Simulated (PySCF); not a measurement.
**Si₂H₆: geometry relaxation**

System: Si₂H₆ (disilane).
Method: PBE0-D3(BJ)/def2-SVP geometry optimisation, gas phase (PySCF 2.14.0).

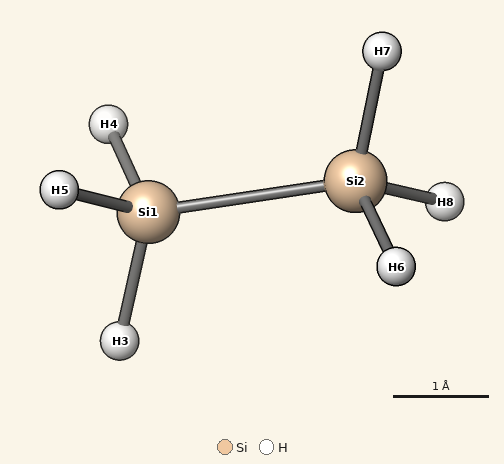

Figure 1. The starting structure (ball-and-stick view, seen at a tilt; atoms are numbered from 1 in the order of the input). Bond lengths as drawn: H–Si 1.46 to 1.49 Å and Si–Si 2.28 Å.

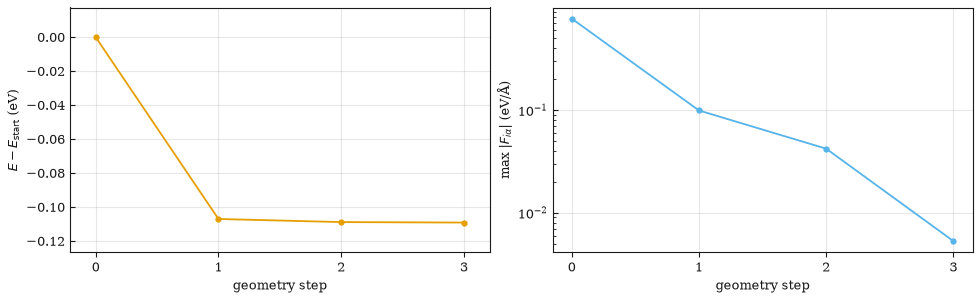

Figure 2. Progress of the relaxation, step by step (steps are counted from 0).

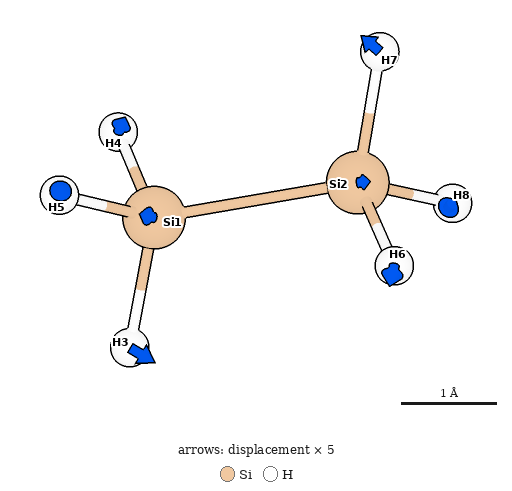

Figure 3. The starting structure with the displacements as blue arrows, magnified 5 times (ball-and-stick view, seen at a tilt). The two geometries are laid on each other by the best rigid fit. H3 moves most after the best rigid fit: 0.065 Å. Largest moves by element: H 0.065 Å, Si 0.043 Å. Among the contacts that change: Si1–Si2 2.277 → 2.345 Å, Si1–H5 1.459 → 1.495 Å, Si1–H3 1.478 → 1.495 Å, Si1–H4 1.490 → 1.496 Å. Among the angles that change: Si2–Si1–H3 114.3° → 110.3°, H3–Si1–H4 105.2° → 108.8°, Si1–Si2–H7 113.3° → 110.1°. The energy falls by 0.109 eV in 3 geometry steps. The largest force component goes from 0.78 to 0.0053 eV/Å. (Atoms are counted from 1 in the order of the input.)

The input and output of the run follow.

**Input file**
```
{"job": {"xc": "PBE0", "basis": "def2-SVP", "d3": "d3bj", "grid": 1, "shake": 0.01, "kind": "geom"}, "charge": 0, "multiplicity": 1}
Si    -1.124450     0.091380    -0.016820
Si     1.142810    -0.117720     0.012050
H     -1.805370    -0.788770    -0.990070
H     -1.536170     1.474200    -0.387570
H     -1.759860    -0.173100     1.269620
H      1.562020    -1.466850     0.371830
H      1.799100     0.783070     0.979890
H      1.777050     0.178640    -1.291400
```

The first line tells a small driver script what to run in PySCF; the rest is the geometry in Å.

Launched with:
```bash
OMP_NUM_THREADS=1 python <driver script> task.json out
```

**The program's output**
```
step   0  E = -582.13483875  max force = 0.015138
step   1  E = -582.13877136  max force = 0.001928
step   2  E = -582.13883833  max force = 0.000818
step   3  E = -582.13884868  max force = 0.000102
optimisation converged
```

**Trajectory as extended XYZ (Å, eV, eV/Å), 4 frames, from step=0 to step=3**
```
8
Properties=species:S:1:pos:R:3:forces:R:3 step=0 energy=-15840.69581
Si   -1.1244    0.0914   -0.0168   -0.7784   0.4681  -0.4290
Si    1.1428   -0.1177    0.0120    0.7242   0.1880  -0.1150
H    -1.8054   -0.7888   -0.9901    0.0569  -0.3139  -0.2863
H    -1.5362    1.4742   -0.3876    0.1145   0.1968  -0.0509
H    -1.7599   -0.1731    1.2696   -0.1106  -0.1904   0.7378
H     1.5620   -1.4668    0.3718    0.0784  -0.7550   0.1955
H     1.7991    0.7831    0.9799   -0.0265   0.3174   0.3263
H     1.7771    0.1786   -1.2914   -0.0584   0.0890  -0.3783
8
Properties=species:S:1:pos:R:3:forces:R:3 step=1 energy=-15840.80283
Si   -1.1824    0.1626   -0.0541    0.0992  -0.0184   0.0467
Si    1.1474   -0.1049    0.0051   -0.0778   0.0108   0.0160
H    -1.7664   -0.7723   -1.0605   -0.0615  -0.0152  -0.0199
H    -1.5127    1.5700   -0.4371   -0.0228  -0.0109  -0.0006
H    -1.7652   -0.1283    1.2926   -0.0268   0.0026  -0.0260
H     1.5191   -1.5057    0.3789   -0.0118   0.0304  -0.0080
H     1.7229    0.8384    1.0119    0.0500  -0.0025  -0.0086
H     1.7080    0.2057   -1.3449    0.0515   0.0032   0.0005
8
Properties=species:S:1:pos:R:3:forces:R:3 step=2 energy=-15840.80465
Si   -1.1825    0.1599   -0.0543    0.0421  -0.0132   0.0008
Si    1.1486   -0.1002    0.0053   -0.0343   0.0191  -0.0021
H    -1.7776   -0.7732   -1.0598   -0.0111   0.0026   0.0041
H    -1.5210    1.5652   -0.4366   -0.0134   0.0007  -0.0028
H    -1.7720   -0.1302    1.2888   -0.0081  -0.0038  -0.0030
H     1.5158   -1.5003    0.3791   -0.0046  -0.0051   0.0020
H     1.7365    0.8380    1.0107    0.0136  -0.0016  -0.0066
H     1.7227    0.2064   -1.3412    0.0159   0.0012   0.0075
8
Properties=species:S:1:pos:R:3:forces:R:3 step=3 energy=-15840.80493
Si   -1.1817    0.1590   -0.0554    0.0049   0.0053  -0.0044
Si    1.1488   -0.0968    0.0054   -0.0034   0.0039  -0.0020
H    -1.7797   -0.7744   -1.0592    0.0033  -0.0013   0.0005
H    -1.5283    1.5628   -0.4377   -0.0043  -0.0022  -0.0003
H    -1.7733   -0.1332    1.2865    0.0023  -0.0031   0.0021
H     1.5116   -1.4980    0.3803   -0.0037  -0.0034   0.0020
H     1.7420    0.8388    1.0101   -0.0007   0.0008  -0.0003
H     1.7312    0.2073   -1.3381    0.0016   0.0002   0.0023
```

**Results in brief**

- outcome: converged
- total energy: −582.138849 hartree
- dipole moment: 0.01 D
- point group: D3d
- hardware: 1 CPU thread, shared host
- wall time: 8 s
- peak memory: 0.3 GiB

Hardware used: one thread of Arm Neoverse N1. The machine was shared with other jobs.
